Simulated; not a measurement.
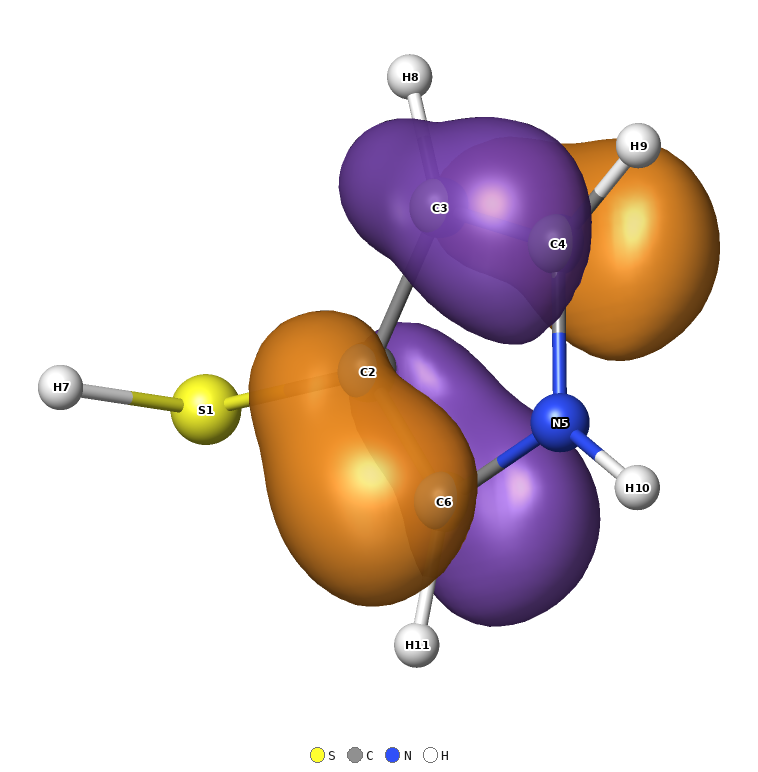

C$_{4}$H$_{5}$NS. One frontier orbital at ±0.15 Å⁻³ᐟ² (orange and purple are the two phases), seen at an oblique angle.

Level of theory: SCF PBE, Gaussian basis.

| atom | x (Å) | y (Å) | z (Å) |
| --- | --- | --- | --- |
| S | 2.5830 | -0.0152 | 0.4548 |
| C | 0.8101 | -0.0066 | 0.2320 |
| C | -0.0156 | 1.0950 | 0.3046 |
| C | -1.2922 | 0.6241 | 0.0673 |
| N | -1.2646 | -0.7062 | -0.1429 |
| C | 0.0180 | -1.0993 | -0.0436 |
| H | 2.8091 | 0.2060 | -0.9166 |
| H | 0.2751 | 2.1175 | 0.5054 |
| H | -2.1931 | 1.2231 | 0.0494 |
| H | -2.0858 | -1.3182 | -0.3453 |
| H | 0.3560 | -2.1201 | -0.1652 |

**Which orbital is it: HOMO or LUMO?**

The HOMO, at −5.07 eV. It lies mainly on C6 (about 30 %), C4 (about 30 %), C2 (about 15 %) and C3 (about 10 %).

Timing: the run behind this (11 atoms in its input) took 3.3 s on one thread of Arm Neoverse V1. The host was shared, so the time is rough. The program was a development build.
